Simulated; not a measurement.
## BH2O2F: frequency calculation

The run: frequency calculation of BH2O2F, SMILES OB(O)F. Method and program: HF/STO-3G, RHF.

The geometry was optimised with HF/STO-3G. Figures and captions count atoms from 1; the log counts them from 0 in places.

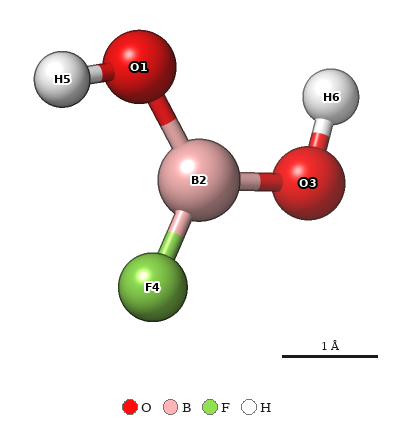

**Figure 1.** The structure as given in the input (ball-and-stick view, seen at an oblique angle; atoms are numbered from 1 in the order of the input). Bond lengths as drawn: B–F 1.32 Å, B–O 1.36 to 1.37 Å and H–O 0.98 Å.

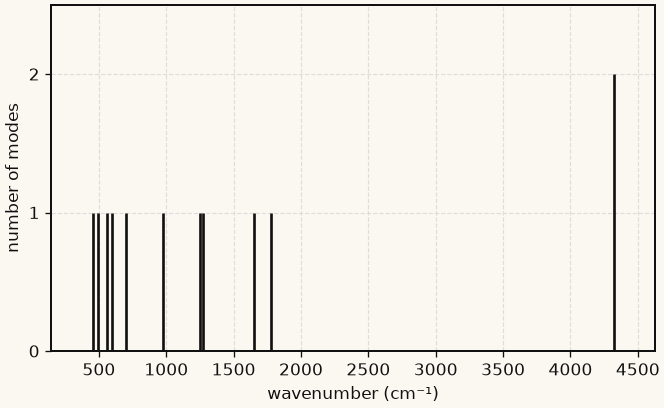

**Figure 2.** Harmonic vibrational wavenumbers from the force constants; neighbouring modes closer than 18 cm⁻¹ are counted in one stick. 12 modes from 456 to 4322 cm⁻¹, none imaginary.

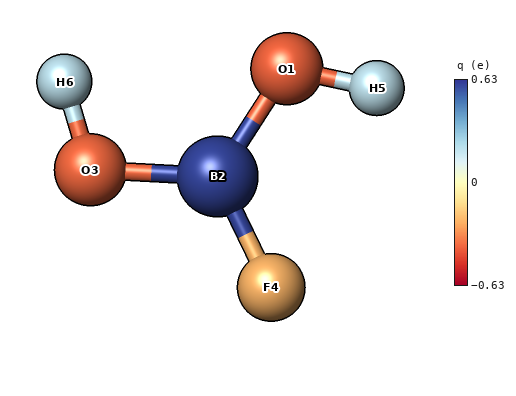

**Figure 3.** Mulliken charges, as the colour of each atom (ball-and-stick view, seen on its broad side; atoms are numbered from 1 in the order of the input; Mulliken charges depend strongly on the basis). By element: O −0.39 to −0.38, B +0.60, F −0.23 and H +0.20 to +0.21 e.

These pictures come from the run below.

## Input
```yaml
crystal:
  periodic: [false, false, false]
  atoms:
    - symbol: O
      position_ang: [-0.454385, 0.970972, -0.187628]
    - symbol: B
      position_ang: [-0.026405, -0.323694, -0.112669]
    - symbol: O
      position_ang: [0.992673, -0.649133, 0.725711]
    - symbol: F
      position_ang: [-0.581232, -1.270776, -0.838183]
    - symbol: H
      position_ang: [-1.190904, 1.054562, -0.829879]
    - symbol: H
      position_ang: [1.302353, 0.154070, 1.196348]
basis:
  gaussian:
    orbitals: STO-3G
magnetization:
  spin_polarized: false
hamiltonian:
  xc: hf
phonons:
  temperatures: {t_min: 298.15, t_max: 298.15, t_step: 1}
```

Launch command:
```bash
dft run job.yaml --threads 1 --pin off --max-ram 3480MiB --events-out events.jsonl --progress --plain --runs-dir runs
```

## What the program printed
```
Functional definition: HF
  name "HF"
  exchange = exact_x
  correlation = 0
335 factors; integrals over basis functions are off by at most 1.3e-5 eV
mean field evaluation 1: about -7382.7565 eV, gradient 2.9e1 eV
mean field evaluation 2: about -7382.8302 eV, gradient 2.9e1 eV
mean field evaluation 4: about -7385.5518 eV, gradient 1.3e0 eV
mean field evaluation 8: about -7385.5567 eV, gradient 2.3e-5 eV
mean field -7385.55674791 eV, -271.4142043757 hartree, gradient 1.1e-5 eV, S^2 0.000000; 0 other end points of the search recorded, 0 dependent functions left out
the calculation of the forces begins
reference -7385.55674791 eV, -271.4142043757 hartree; 16, 16 occupied and 6, 6 virtual orbitals, 335 factors
these checks for a lower state are left out or cut short: stability, starts, cluster_reference, orbital_swaps, neighbouring_geometries, increment
335 factors; integrals over basis functions are off by at most 1.3e-5 eV
mean field evaluation 16: about -7385.5566 eV, gradient 3.8e-4 eV
mean field -7385.55659713 eV, -271.4141988345 hartree, gradient 1.7e-6 eV, S^2 0.000000; 0 other end points of the search recorded, 0 dependent functions left out
[... from here on the field's lines of each further geometry are left out, up to the last ...]
the calculation of the forces begins
reference -7385.55669180 eV, -271.4142023136 hartree; 16, 16 occupied and 6, 6 virtual orbitals, 335 factors
these checks for a lower state are left out or cut short: stability, starts, cluster_reference, orbital_swaps, neighbouring_geometries, increment
335 factors; integrals over basis functions are off by at most 1.3e-5 eV
mean field -7385.55669215 eV, -271.4142023263 hartree, gradient 1.7e-6 eV, S^2 0.000000; 0 other end points of the search recorded, 0 dependent functions left out
the calculation of the forces begins
reference -7385.55669215 eV, -271.4142023263 hartree; 16, 16 occupied and 6, 6 virtual orbitals, 335 factors
Total energy: -7385.55674791 eV, -271.4142043757 hartree
Atom 0 at    -0.454385     0.970972    -0.187628 Å, force     0.000019     0.000020    -0.000030 eV/Å
Atom 1 at    -0.026405    -0.323694    -0.112669 Å, force     0.000050    -0.000039     0.000004 eV/Å
Atom 2 at     0.992673    -0.649133     0.725711 Å, force    -0.000005    -0.000011    -0.000011 eV/Å
Atom 3 at    -0.581232    -1.270776    -0.838183 Å, force     0.000001    -0.000007     0.000011 eV/Å
Atom 4 at    -1.190904     1.054562    -0.829879 Å, force    -0.000020     0.000017     0.000030 eV/Å
Atom 5 at     1.302353     0.154070     1.196348 Å, force    -0.000045     0.000021    -0.000005 eV/Å
Dipole moment:    -0.126070     0.270407    -0.048655 e Å
Vibrations: 456.12 496.45 559.24 596.11 704.74 979.00 1250.58 1270.82 1653.24 1776.88 4316.67 4322.16 cm⁻¹, zero-point energy 1.139539 eV
```

## Key numbers

| quantity | value |
| --- | --- |
| outcome | converged |
| total energy | −271.414204 hartree |
| basis functions | 22 |
| largest force | 0.000 eV/Å |
| zero-point energy | 0.041877 hartree |
| dipole moment | 1.45 D |
| wavenumbers, lowest and highest | 456 and 4322 cm⁻¹ |
| hardware | 1 thread of Arm Neoverse V2, 24 GiB of memory available, shared host |
| wall time | 6.3 s |
| peak memory | 0.083 GiB |
